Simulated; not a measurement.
# GaH (triplet): inputs that go wrong at distance Ga1–H2 = 1.607 Å

2 inputs are run for GaH (triplet) as typed; the log has to tell whether the result can be used and what must change.

Method: the settings change from run to run; program: unnamed code, Gaussian basis.

22 further runs of the same task are left out: 3 for a known fault of the program, 15 that didn't finish, 4 set aside as unsound or not needed.

### Step 1. The system

The geometry derives from a PBE0/def2-TZVP stationary point (not a proven minimum). One bond is set to the value named and the two fragments are kept rigid. No spin-orbit coupling is included. The filled d shell of Ga may be among the frozen orbitals whatever the setting's name suggests; the logs give the count.

2 atoms, charge 0, spin multiplicity 3.

Atoms are counted from 1 here; the program's logs count them from 0.

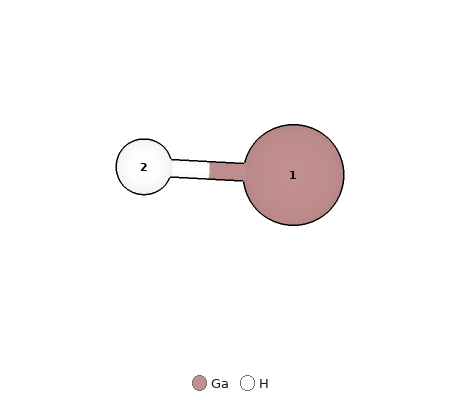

The geometry (gallium pink, hydrogen white); atoms are numbered from 1 in the order of the file.

Geometry (Å):

| atom | x (Å) | y (Å) | z (Å) |
| --- | --- | --- | --- |
| Ga1 | 0.0000 | 0.0000 | 0.0000 |
| H2 | 0.0000 | 0.0000 | 1.6068 |

### Step 2. Attempt 1

Contents of in.yaml:

```yaml
crystal:
  periodic: [false, false, false]
  atoms:
    - {symbol: Ga, position_ang: [0.000000, 0.000000, 0.000000]}
    - {symbol: H, position_ang: [0.000000, 0.000000, 1.606800]}
basis:
  gaussian: {orbitals: 6-31G}
magnetization: {spin_polarized: false, initial_magnetization: 2}
hamiltonian: {xc: r2scan}
correlation: {method: sc_nevpt2, electrons: all, active_space: {window: {electrons: 4, orbitals: 4}}}
```

On the command line:

```sh
> dft run in.yaml --threads 1 --pin off --events-out ev --progress --plain --max-ram 2393MiB
```

Output:

```text
Error: invalid value for `correlation.active_space`: it starts from restricted Hartree–Fock orbitals; set hamiltonian.xc: hf without magnetization.spin_polarized
```

Wall time 0.03 s (1 thread of Arm Neoverse V2, shared host).

**Diagnosis.** The run was refused. An active space is asked on a functional's orbitals. Fix: start from Hartree-Fock.

### Step 3. Attempt 2

Contents of in.yaml:

```yaml
crystal:
  periodic: [false, false, false]
  atoms:
    - {symbol: Ga, position_ang: [0.000000, 0.000000, 0.000000]}
    - {symbol: H, position_ang: [0.000000, 0.000000, 1.606800]}
basis:
  gaussian: {orbitals: 6-31G}
magnetization: {spin_polarized: false, initial_magnetization: 2}
hamiltonian: {xc: r2scan}
correlation: {method: fic_mrcisd_q, electrons: valence, active_space: {window: {electrons: 4, orbitals: 4}}}
accuracy: high
```

Same command.

Output:

```text
Error: invalid value for `correlation.active_space`: it starts from restricted Hartree–Fock orbitals; set hamiltonian.xc: hf without magnetization.spin_polarized
```

Run time: 0.03 s. Hardware: 1 thread of Arm Neoverse V2, shared host.

**Diagnosis.** The run was refused. An active space is asked on a functional's orbitals. Cure: start from Hartree-Fock.

### Step 4. Summary

| attempt | level | ended | cause | time |
| --- | --- | --- | --- | --- |
| 1 | NEVPT2(4,4)/6-31G | refused | an active space is asked on a functional's orbitals | 0.03 s |
| 2 | MRCISD+Q(4,4)/6-31G | refused | an active space is asked on a functional's orbitals | 0.03 s |

2 refused.
